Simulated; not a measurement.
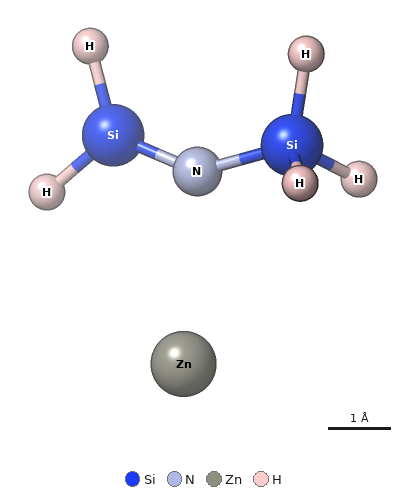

Figure 1. The structure as given in the input (ball-and-stick view, seen at a tilt). Sticks mark near contacts.

# Run report: ZnSi2NH5, nudged elastic band (part 1 of 2)

The run: nudged elastic band of ZnSi2NH5. Method and program: RKS PBE/def2-mTZVP.

The run did not end well. It belongs to a series of runs on one base structure; here: band between the two ends.

**Input file**
```yaml
crystal:
  periodic: [false, false, false]
  atoms:
    - { symbol: Si, position_ang: [0.004497, 1.31122, -0.669364] }
    - { symbol: "N", position_ang: [-0.057259, -0.250807, 0.064304] }
    - { symbol: Si, position_ang: [0.4811, -1.134639, 1.286871] }
    - { symbol: Zn, position_ang: [-1.831255, -2.081203, -1.753048] }
    - { symbol: H, position_ang: [0.483398, 1.171979, -2.08273] }
    - { symbol: H, position_ang: [-1.374618, 1.897396, -0.695756] }
    - { symbol: H, position_ang: [0.908726, 2.292753, 0.02599] }
    - { symbol: H, position_ang: [0.056474, -2.555783, 1.432005] }
    - { symbol: H, position_ang: [1.417537, -0.697315, 2.374628] }
basis:
  gaussian: { orbitals: def2-mTZVP }
hamiltonian:
  xc: pbe
neb:
  order_check: false
  images: 7
  f_tol: 0.03
  max_iterations: 60
  final_atoms:
    - { symbol: Si, position_ang: [-0.13418021, 1.24711387, -0.41627797] }
    - { symbol: "N", position_ang: [-0.72086207, -0.26975774, 0.25803965] }
    - { symbol: Si, position_ang: [0.0720601, -1.52305462, 1.21256179] }
    - { symbol: Zn, position_ang: [1.00967378, -3.27016067, -0.5213958] }
    - { symbol: H, position_ang: [-0.75052954, 1.47285843, -1.76655397] }
    - { symbol: H, position_ang: [-0.48563721, 2.42910444, 0.43877828] }
    - { symbol: H, position_ang: [1.35052277, 1.16611586, -0.54100612] }
    - { symbol: H, position_ang: [-1.71458707, -0.44900725, 0.09045748] }
    - { symbol: H, position_ang: [1.46213943, -0.84961131, 1.22829666] }
  initial_path:
    images:
      - { positions_ang: [[0.004497, 1.31122, -0.669364], [-0.057259, -0.250807, 0.064304], [0.4811, -1.134639, 1.286871], [-1.831255, -2.081203, -1.753048], [0.483398, 1.171979, -2.08273], [-1.374618, 1.897396, -0.695756], [0.908726, 2.292753, 0.02599], [0.056474, -2.555783, 1.432005], [1.417537, -0.697315, 2.374628]] }
      - { positions_ang: [[-0.01531522, 1.25059667, -0.65024515], [-0.14926715, -0.34282156, -0.01479996], [0.34339183, -1.06734932, 1.33054422], [-1.30531657, -2.09749597, -1.51995526], [0.25828928, 1.21933538, -2.07355181], [-1.27892814, 1.91571804, -0.46672055], [1.01005501, 2.08020563, -0.0668702], [-0.19193499, -2.27629877, 1.23592937], [1.41762594, -0.72828909, 2.20856935]] }
      - { positions_ang: [[-0.03512745, 1.18997334, -0.6311263], [-0.2412753, -0.43483612, -0.09390392], [0.20568367, -1.00005964, 1.37421744], [-0.77937813, -2.11378894, -1.28686251], [0.03318056, 1.26669176, -2.06437363], [-1.18323828, 1.93404007, -0.23768511], [1.11138403, 1.86765826, -0.15973039], [-0.44034398, -1.99681455, 1.03985374], [1.41771489, -0.75926317, 2.0425107]] }
      - { positions_ang: [[-0.05493967, 1.12935, -0.61200746], [-0.33328344, -0.52685068, -0.17300788], [0.0679755, -0.93276996, 1.41789065], [-0.2534397, -2.13008192, -1.05376977], [-0.19192816, 1.31404813, -2.05519544], [-1.08754842, 1.95236211, -0.00864966], [1.21271304, 1.65511089, -0.25259059], [-0.68875297, -1.71733032, 0.8437781], [1.41780383, -0.79023726, 1.87645205]] }
      - { positions_ang: [[-0.0747519, 1.06872667, -0.59288861], [-0.42529159, -0.61886523, -0.25211184], [-0.06973267, -0.86548028, 1.46156387], [0.27249873, -2.14637489, -0.82067703], [-0.41703689, 1.36140451, -2.04601726], [-0.99185856, 1.97068414, 0.22038578], [1.31404205, 1.44256352, -0.34545079], [-0.93716196, -1.43784609, 0.64770247], [1.41789278, -0.82121135, 1.7103934]] }
      - { positions_ang: [[-0.08960898, 1.11332347, -0.54873595], [-0.49918421, -0.53158836, -0.12457397], [-0.03428447, -1.02987386, 1.39931335], [0.45679249, -2.42732134, -0.74585672], [-0.50041005, 1.38926799, -1.97615144], [-0.86530322, 2.08528921, 0.27498391], [1.32316223, 1.3734516, -0.39433962], [-1.13151824, -1.19063638, 0.50839122], [1.42895444, -0.82831134, 1.58986921]] }
      - { positions_ang: [[-0.10446605, 1.15792027, -0.50458329], [-0.57307683, -0.44431149, 0.0029639], [0.00116372, -1.19426745, 1.33706283], [0.64108626, -2.70826778, -0.67103642], [-0.58378321, 1.41713147, -1.90628561], [-0.73874788, 2.19989429, 0.32958203], [1.33228241, 1.30433969, -0.44322846], [-1.32587451, -0.94342667, 0.36907998], [1.44001611, -0.83541133, 1.46934503]] }
      - { positions_ang: [[-0.11932313, 1.20251707, -0.46043063], [-0.64696945, -0.35703461, 0.13050178], [0.03661191, -1.35866103, 1.27481231], [0.82538002, -2.98921423, -0.59621611], [-0.66715638, 1.44499495, -1.83641979], [-0.61219255, 2.31449936, 0.38418016], [1.34140259, 1.23522777, -0.49211729], [-1.52023079, -0.69621696, 0.22976873], [1.45107777, -0.84251132, 1.34882084]] }
      - { positions_ang: [[-0.13418021, 1.24711387, -0.41627797], [-0.72086207, -0.26975774, 0.25803965], [0.0720601, -1.52305462, 1.21256179], [1.00967378, -3.27016067, -0.5213958], [-0.75052954, 1.47285843, -1.76655397], [-0.48563721, 2.42910444, 0.43877828], [1.35052277, 1.16611586, -0.54100612], [-1.71458707, -0.44900725, 0.09045748], [1.46213943, -0.84961131, 1.22829666]] }
```

Run on 2 threads of AMD EPYC (Zen 5), 16 GiB of memory available, shared host.

Command:
```bash
dft run input.yaml --threads 2 --pin off --max-ram 3072MiB --backend cpu --events-out ev --progress --plain --runs-dir out
```

**The program's output**
```
Engine: dft, x86_64-unknown-linux-gnu
Functional definition: PBE
  parameter kappa = 0.804
  parameter beta = 0.06672455060314922
  exchange = pbe_x(kappa = kappa, mu = beta*pi^2/3)
  correlation = pbe_c(beta = beta)
1164 factors; their error is unknown
mean field evaluation 1: about -65713.7861 eV, gradient 8.8e1 eV
mean field evaluation 2: about -65585.3732 eV, gradient 1.8e2 eV
mean field evaluation 4: about -65726.8507 eV, gradient 3.7e1 eV
mean field evaluation 8: about -65728.8091 eV, gradient 2.5e-1 eV
mean field evaluation 16: about -65728.7945 eV, gradient 1.3e-4 eV
mean field -65728.79454825 eV, -2415.4886470711 hartree, gradient 4.3e-5 eV, S^2 0.000000; 0 other end points of the search recorded, 0 dependent functions left out
the calculation of the forces begins
reference -65728.79459603 eV, -2415.4886488271 hartree; 35, 35 occupied and 76, 76 virtual orbitals, 1164 factors
1164 factors; their error is unknown
mean field evaluation 32: about -65729.5005 eV, gradient 1.0e-2 eV
mean field -65729.50048329 eV, -2415.5145897052 hartree, gradient 2.6e-5 eV, S^2 0.000000; 0 other end points of the search recorded, 0 dependent functions left out
[... from here on the field's lines of each further geometry are left out, up to the last ...]
NEB iter   1: max|band force component| = 7.186e0 eV/Å  barrier→ = 5.2487 eV  barrier← = 5.9547 eV  Δτ_max = 0.1979 Å  (458 SCF iters)
NEB iter   2: max|band force component| = 3.426e0 eV/Å  barrier→ = 4.3113 eV  barrier← = 5.0173 eV  Δτ_max = 0.1987 Å  (313 SCF iters)
NEB iter   3: max|band force component| = 2.038e0 eV/Å  barrier→ = 3.5702 eV  barrier← = 4.2762 eV  Δτ_max = 0.1985 Å  (316 SCF iters)
NEB iter   4: max|band force component| = 1.461e0 eV/Å  barrier→ = 3.0094 eV  barrier← = 3.7153 eV  Δτ_max = 0.2000 Å  (305 SCF iters)
NEB iter   5: max|band force component| = 1.662e0 eV/Å  barrier→ = 2.3476 eV  barrier← = 3.0535 eV  Δτ_max = 0.0995 Å  (298 SCF iters)
NEB iter   6: max|band force component| = 1.366e0 eV/Å  barrier→ = 2.2490 eV  barrier← = 2.9549 eV  Δτ_max = 0.0992 Å  (246 SCF iters)
NEB iter   7: max|band force component| = 1.362e0 eV/Å  barrier→ = 2.2366 eV  barrier← = 2.9425 eV  Δτ_max = 0.0997 Å  (221 SCF iters)
NEB iter   8: max|band force component| = 1.829e0 eV/Å  barrier→ = 2.2550 eV  barrier← = 2.9609 eV  Δτ_max = 0.1018 Å  (226 SCF iters)
NEB iter   9: max|band force component| = 1.588e0 eV/Å  barrier→ = 2.0349 eV  barrier← = 2.7408 eV  Δτ_max = 0.1997 Å  (217 SCF iters)
NEB iter  10: max|band force component| = 7.984e-1 eV/Å  barrier→ = 1.9066 eV  barrier← = 2.6125 eV  Δτ_max = 0.2000 Å  (231 SCF iters)
NEB iter  11: max|band force component| = 9.178e-1 eV/Å  barrier→ = 2.1741 eV  barrier← = 2.8800 eV  Δτ_max = 0.1024 Å  (226 SCF iters)
NEB iter  12: max|band force component| = 1.442e0 eV/Å  barrier→ = 2.1931 eV  barrier← = 2.8990 eV  Δτ_max = 0.0501 Å  (216 SCF iters)
NEB iter  13: max|band force component| = 9.951e-1 eV/Å  barrier→ = 2.1009 eV  barrier← = 2.8069 eV  Δτ_max = 0.1024 Å  (206 SCF iters)
NEB iter  14: max|band force component| = 8.064e-1 eV/Å  barrier→ = 1.8476 eV  barrier← = 2.5535 eV  Δτ_max = 0.0995 Å  (210 SCF iters)
NEB iter  15: max|band force component| = 1.078e0 eV/Å  barrier→ = 1.6238 eV  barrier← = 2.3298 eV  Δτ_max = 0.0507 Å  (212 SCF iters)
NEB iter  16: max|band force component| = 7.231e-1 eV/Å  barrier→ = 1.5377 eV  barrier← = 2.2436 eV  Δτ_max = 0.0503 Å  (197 SCF iters)
NEB iter  17: max|band force component| = 1.491e0 eV/Å  barrier→ = 1.4909 eV  barrier← = 2.1968 eV  CI = image 5  Δτ_max = 0.1003 Å  (207 SCF iters)
NEB iter  18: max|band force component| = 1.136e0 eV/Å  barrier→ = 1.7688 eV  barrier← = 2.4747 eV  CI = image 5  Δτ_max = 0.1999 Å  (211 SCF iters)
NEB iter  19: max|band force component| = 4.016e-1 eV/Å  barrier→ = 1.8915 eV  barrier← = 2.5974 eV  CI = image 5  Δτ_max = 0.1990 Å  (219 SCF iters)
NEB iter  20: max|band force component| = 5.297e-1 eV/Å  barrier→ = 1.8286 eV  barrier← = 2.5345 eV  CI = image 5  Δτ_max = 0.1026 Å  (207 SCF iters)
NEB iter  21: max|band force component| = 3.312e-1 eV/Å  barrier→ = 1.8150 eV  barrier← = 2.5210 eV  CI = image 5  Δτ_max = 0.1004 Å  (209 SCF iters)
NEB iter  22: max|band force component| = 1.861e-1 eV/Å  barrier→ = 1.8068 eV  barrier← = 2.5127 eV  CI = image 5  Δτ_max = 0.2000 Å  (193 SCF iters)
NEB iter  23: max|band force component| = 2.142e-1 eV/Å  barrier→ = 1.7996 eV  barrier← = 2.5056 eV  CI = image 5  Δτ_max = 0.1005 Å  (209 SCF iters)
NEB iter  24: max|band force component| = 2.305e-1 eV/Å  barrier→ = 1.7950 eV  barrier← = 2.5009 eV  CI = image 5  Δτ_max = 0.0501 Å  (207 SCF iters)
NEB iter  25: max|band force component| = 2.188e-1 eV/Å  barrier→ = 1.7896 eV  barrier← = 2.4955 eV  CI = image 5  Δτ_max = 0.0501 Å  (206 SCF iters)
NEB iter  26: max|band force component| = 2.255e-1 eV/Å  barrier→ = 1.7873 eV  barrier← = 2.4932 eV  CI = image 5  Δτ_max = 0.1004 Å  (205 SCF iters)
NEB iter  27: max|band force component| = 1.609e-1 eV/Å  barrier→ = 1.7856 eV  barrier← = 2.4916 eV  CI = image 5  Δτ_max = 0.1861 Å  (207 SCF iters)
NEB iter  28: max|band force component| = 1.684e-1 eV/Å  barrier→ = 1.7842 eV  barrier← = 2.4902 eV  CI = image 5  Δτ_max = 0.0928 Å  (207 SCF iters)
NEB iter  29: max|band force component| = 2.008e-1 eV/Å  barrier→ = 1.7829 eV  barrier← = 2.4889 eV  CI = image 5  Δτ_max = 0.0463 Å  (200 SCF iters)
NEB iter  30: max|band force component| = 1.083e-1 eV/Å  barrier→ = 1.7818 eV  barrier← = 2.4878 eV  CI = image 5  Δτ_max = 0.0464 Å  (200 SCF iters)
NEB iter  31: max|band force component| = 1.334e-1 eV/Å  barrier→ = 1.7811 eV  barrier← = 2.4870 eV  CI = image 5  Δτ_max = 0.0231 Å  (201 SCF iters)
NEB iter  32: max|band force component| = 6.837e-2 eV/Å  barrier→ = 1.7803 eV  barrier← = 2.4863 eV  CI = image 5  Δτ_max = 0.0463 Å  (205 SCF iters)
NEB iter  33: max|band force component| = 5.728e-2 eV/Å  barrier→ = 1.7799 eV  barrier← = 2.4858 eV  CI = image 5  Δτ_max = 0.0463 Å  (184 SCF iters)
NEB iter  34: max|band force component| = 4.876e-2 eV/Å  barrier→ = 1.7796 eV  barrier← = 2.4856 eV  CI = image 5  Δτ_max = 0.0462 Å  (184 SCF iters)
NEB iter  35: max|band force component| = 3.305e-2 eV/Å  barrier→ = 1.7794 eV  barrier← = 2.4854 eV  CI = image 5  Δτ_max = 0.0462 Å  (182 SCF iters)
NEB iter  36: max|band force component| = 6.264e-2 eV/Å  barrier→ = 1.7793 eV  barrier← = 2.4852 eV  CI = image 5  Δτ_max = 0.0231 Å  (175 SCF iters)
NEB iter  37: max|band force component| = 4.054e-2 eV/Å  barrier→ = 1.7791 eV  barrier← = 2.4851 eV  CI = image 5  Δτ_max = 0.0231 Å  (176 SCF iters)
NEB iter  38: max|band force component| = 7.617e-2 eV/Å  barrier→ = 1.7790 eV  barrier← = 2.4850 eV  CI = image 5  Δτ_max = 0.0116 Å  (178 SCF iters)
NEB iter  39: max|band force component| = 4.132e-2 eV/Å  barrier→ = 1.7790 eV  barrier← = 2.4849 eV  CI = image 5  Δτ_max = 0.0116 Å  (177 SCF iters)
NEB iter  40: max|band force component| = 3.455e-2 eV/Å  barrier→ = 1.7789 eV  barrier← = 2.4849 eV  CI = image 5  Δτ_max = 0.0116 Å  (166 SCF iters)
NEB iter  41: max|band force component| = 3.365e-2 eV/Å  barrier→ = 1.7789 eV  barrier← = 2.4848 eV  CI = image 5  Δτ_max = 0.0116 Å  (165 SCF iters)
NEB iter  42: max|band force component| = 3.123e-2 eV/Å  barrier→ = 1.7789 eV  barrier← = 2.4848 eV  CI = image 5  Δτ_max = 0.0116 Å  (156 SCF iters)
NEB iter  43: max|band force component| = 3.413e-2 eV/Å  barrier→ = 1.7789 eV  barrier← = 2.4848 eV  CI = image 5  Δτ_max = 0.0231 Å  (157 SCF iters)
NEB iter  44: max|band force component| = 4.328e-2 eV/Å  barrier→ = 1.7789 eV  barrier← = 2.4848 eV  CI = image 5  Δτ_max = 0.0461 Å  (156 SCF iters)
NEB iter  45: max|band force component| = 5.274e-2 eV/Å  barrier→ = 1.7789 eV  barrier← = 2.4848 eV  CI = image 5  Δτ_max = 0.0462 Å  (153 SCF iters)
NEB iter  46: max|band force component| = 6.027e-2 eV/Å  barrier→ = 1.7789 eV  barrier← = 2.4848 eV  CI = image 5  Δτ_max = 0.0462 Å  (157 SCF iters)
NEB iter  47: max|band force component| = 6.067e-2 eV/Å  barrier→ = 1.7788 eV  barrier← = 2.4848 eV  CI = image 5  Δτ_max = 0.0459 Å  (162 SCF iters)
NEB iter  48: max|band force component| = 5.505e-2 eV/Å  barrier→ = 1.7788 eV  barrier← = 2.4848 eV  CI = image 5  Δτ_max = 0.0458 Å  (166 SCF iters)
NEB iter  49: max|band force component| = 4.490e-2 eV/Å  barrier→ = 1.7788 eV  barrier← = 2.4848 eV  CI = image 5  Δτ_max = 0.0909 Å  (168 SCF iters)
NEB iter  50: max|band force component| = 9.706e-2 eV/Å  barrier→ = 1.7788 eV  barrier← = 2.4848 eV  CI = image 5  Δτ_max = 0.0465 Å  (174 SCF iters)
NEB iter  51: max|band force component| = 1.313e-1 eV/Å  barrier→ = 1.7788 eV  barrier← = 2.4848 eV  CI = image 5  Δτ_max = 0.0232 Å  (171 SCF iters)
NEB iter  52: max|band force component| = 3.391e-2 eV/Å  barrier→ = 1.7788 eV  barrier← = 2.4848 eV  CI = image 5  Δτ_max = 0.0232 Å  (175 SCF iters)
NEB iter  53: max|band force component| = 4.381e-2 eV/Å  barrier→ = 1.7788 eV  barrier← = 2.4848 eV  CI = image 5  Δτ_max = 0.0116 Å  (170 SCF iters)
NEB iter  54: max|band force component| = 3.916e-2 eV/Å  barrier→ = 1.7788 eV  barrier← = 2.4848 eV  CI = image 5  Δτ_max = 0.0231 Å  (164 SCF iters)
NEB iter  55: max|band force component| = 4.599e-2 eV/Å  barrier→ = 1.7788 eV  barrier← = 2.4848 eV  CI = image 5  Δτ_max = 0.0463 Å  (163 SCF iters)
NEB iter  56: max|band force component| = 3.327e-2 eV/Å  barrier→ = 1.7788 eV  barrier← = 2.4848 eV  CI = image 5  Δτ_max = 0.0465 Å  (163 SCF iters)
NEB iter  57: max|band force component| = 1.101e-1 eV/Å  barrier→ = 1.7788 eV  barrier← = 2.4848 eV  CI = image 5  Δτ_max = 0.0232 Å  (170 SCF iters)
NEB iter  58: max|band force component| = 5.677e-2 eV/Å  barrier→ = 1.7788 eV  barrier← = 2.4848 eV  CI = image 5  Δτ_max = 0.0234 Å  (170 SCF iters)
NEB iter  59: max|band force component| = 1.186e-1 eV/Å  barrier→ = 1.7788 eV  barrier← = 2.4848 eV  CI = image 5  Δτ_max = 0.0116 Å  (169 SCF iters)
the calculation of the forces begins
reference -65729.47426503 eV, -2415.5136262020 hartree; 35, 35 occupied and 76, 76 virtual orbitals, 1164 factors
these checks for a lower state are left out or cut short: starts, cluster_reference, orbital_swaps, neighbouring_geometries, increment
1164 factors; their error is unknown
mean field -65729.46423013 eV, -2415.5132574263 hartree, gradient 2.4e-5 eV, S^2 0.000000; 0 other end points of the search recorded, 0 dependent functions left out
the calculation of the forces begins
reference -65729.46427517 eV, -2415.5132590816 hartree; 35, 35 occupied and 76, 76 virtual orbitals, 1164 factors
NEB iter  60: max|band force component| = 3.767e-2 eV/Å  barrier→ = 1.7788 eV  barrier← = 2.4848 eV  CI = image 5  Δτ_max = 0.0233 Å  (173 SCF iters)
```

The PBE/def2-mTZVP path search behind this (9 atoms in its input) lasted 5 min of wall time on 2 threads of AMD EPYC 9R45 (Zen 5). The machine was shared with other jobs. The program was a development build.
